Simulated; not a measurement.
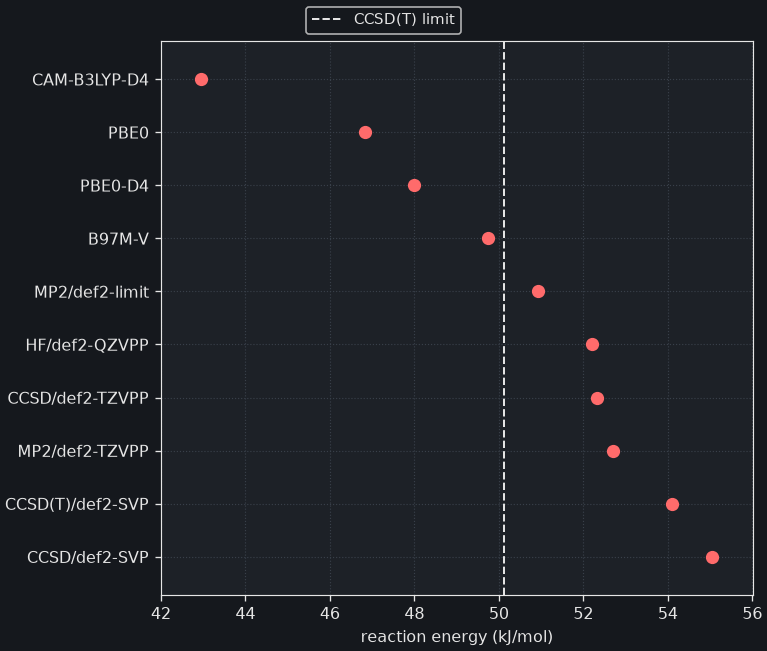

Electronic reaction energy of Si₃H₆S ([SiH3][SiH]1[SiH2]S1) + SiNH₃OF₂ (N[Si](O)(F)F) → Si₂NH₅F₂ (N[Si](F)(F)[SiH3]) + Si₂H₄SO (O[SiH]1[SiH2]S1) (SMILES in brackets) at several levels (functionals in def2-TZVPP unless a basis is named), isolated molecules at PBE0-D4 triple-zeta geometries, minima by their frequencies, no zero-point or thermal terms. The line is frozen-core CCSD(T) at the basis limit (MP2 extrapolated from triple and quadruple zeta, plus CCSD(T) less MP2 in a smaller set). No dispersion term is added to PBE0. The distance of CCSD/def2-TZVPP, MP2/def2-TZVPP, CCSD(T)/def2-SVP and CCSD/def2-SVP to the limit includes basis error.

**What range do the values span, the line included?**

From 43.0 kJ/mol (CAM-B3LYP-D4) to 55.1 kJ/mol (CCSD/def2-SVP).

**Which level comes closest to the line (CCSD(T) limit), and which misses most?**

Closest B97M-V (49.7 kJ/mol), against 50.1 kJ/mol; farthest CAM-B3LYP-D4 (43.0 kJ/mol).
